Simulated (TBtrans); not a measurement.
# What passes: dicyanobenzene between two carbon chains

The transmission of dicyanobenzene between two carbon chains, at zero bias (PBE in SIESTA and TBtrans, DZP basis). The grey steps count the channels that the perfect lead has open at each energy, the most that could pass. The atoms stand where they were built, without relaxation. Both spins are treated alike.

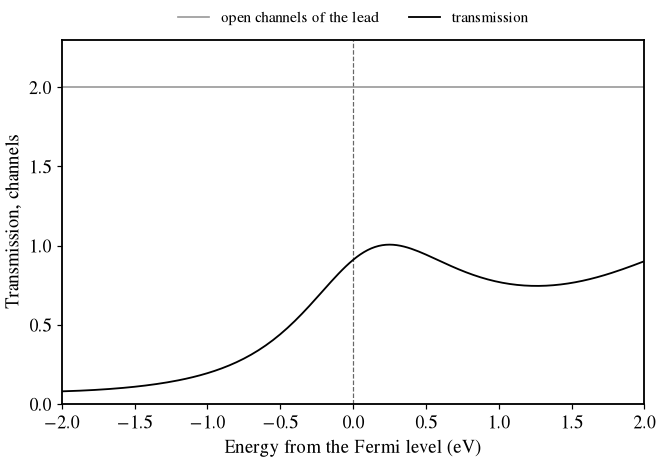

At the Fermi level the lead offers two channels for each spin, of which 0.909 gets through. That makes a conductance of 0.909 G₀ (G₀ = 2e²/h). The leads are straight, evenly spaced chains, which a free chain of such atoms needn't be.

Unless a measurement is named, the values are calculated.

Cost of the run (TBtrans, transmission, PBE, H2C12N, 30 atoms, k-mesh 1×1×2, basis DZP, transverse mesh 1×1): 3.8 s of wall time on 2 MPI ranks of Intel Xeon 6975P-C (Granite Rapids), shared host. The earlier runs whose files it reads are not counted.
